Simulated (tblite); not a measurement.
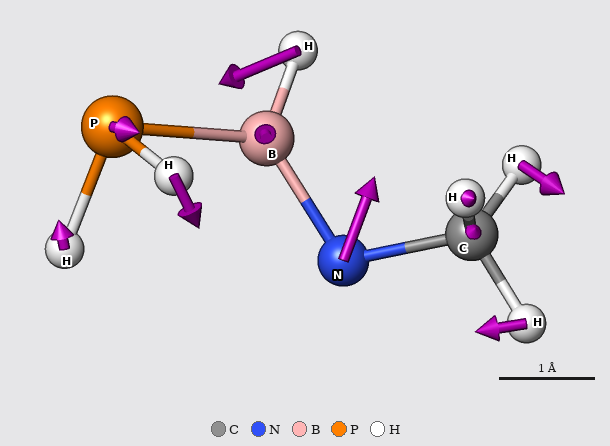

This is a relaxation of CH₆BNP (multiplicity 2). The starting structure is drawn; purple arrows show the displacements, at their true length. The two geometries are superimposed by the best rigid fit.

Style: ball-and-stick. Shown from a free direction.

These are results of GFN2-xTB geometry optimisation, gas phase in tblite, not measurements. 

**Describe the change and its energy.**

The atom that moves furthest after the best rigid fit is an H atom (1.06 Å). By element the largest moves are H 1.06 Å, N 0.95 Å, P 0.40 Å, B 0.27 Å, C 0.16 Å. Some distances before and after: B–N 1.520 → 1.296 Å, B–P 1.935 → 2.020 Å, C–N 1.477 → 1.394 Å, H–P 1.468 → 1.393 Å. Among the angles between lasting bonds that change: C–N–B 109.2° → 157.6°, N–B–H 120.8° → 130.7°, P–B–H 119.3° → 112.5°. Among other motions, groups turn about B–N by about 110°, C–N by about 85°, B–P by about 70°. Over 85 geometry steps the energy falls by 37.5 kcal/mol. Cost: 0.26 s on 1 thread of Arm Neoverse V2, with other jobs on the host.
